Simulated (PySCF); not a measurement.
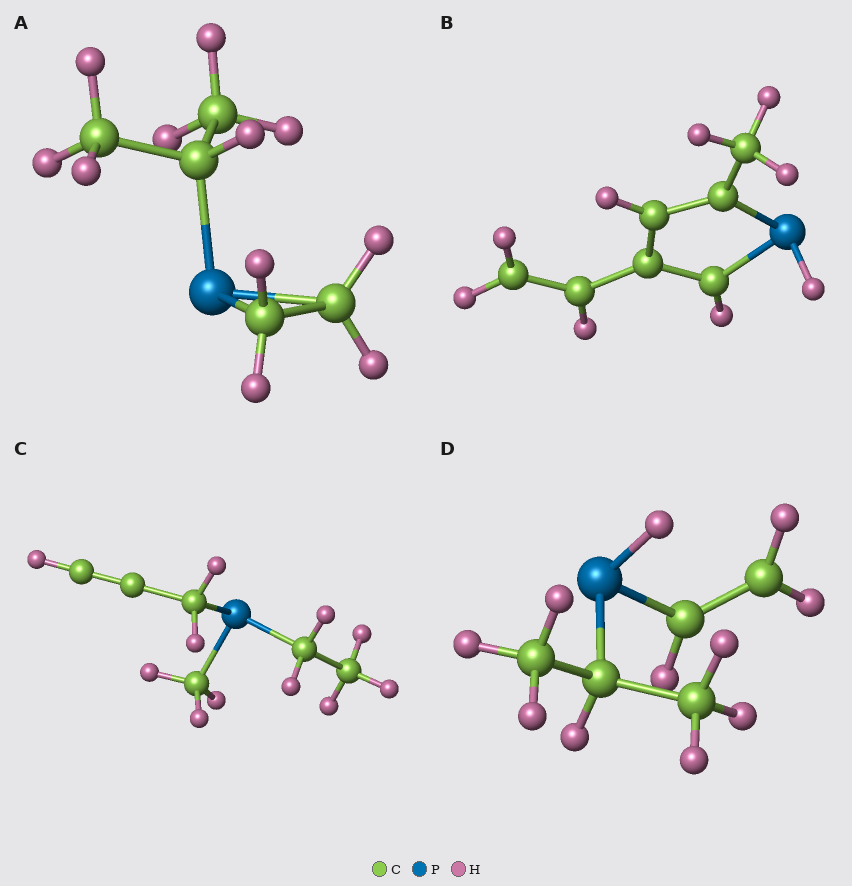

The picture comes from a calculation with PySCF.

```xyz
17
charge 0, multiplicity 1
C     2.2292   -1.8106    0.1670
C     1.6169   -0.9804   -0.6626
P     1.1913    0.7445   -0.2949
C    -0.6773    0.6117   -0.4408
C    -1.2603   -0.4977    0.4261
C    -1.2898    1.9658   -0.0941
H     2.5144   -2.8085   -0.1271
H     2.4720   -1.5232    1.1776
H     1.4033   -1.2793   -1.6837
H     1.2308    0.6067    1.0994
H    -0.8819    0.3897   -1.4968
H    -0.8284   -1.4629    0.1687
H    -1.0619   -0.3028    1.4792
H    -2.3392   -0.5537    0.2869
H    -0.8859    2.7462   -0.7363
H    -2.3712    1.9392   -0.2183
H    -1.0691    2.2271    0.9399
```

**Which picture belongs to the input above?**

D. The file holds C5H11P, `C=CPC(C)C`.

Time and hardware: 4 timed runs behind this (inputs of 17 to 18 atoms) took 89 s to 2.2 min of wall time each, on one thread (processor not recorded).
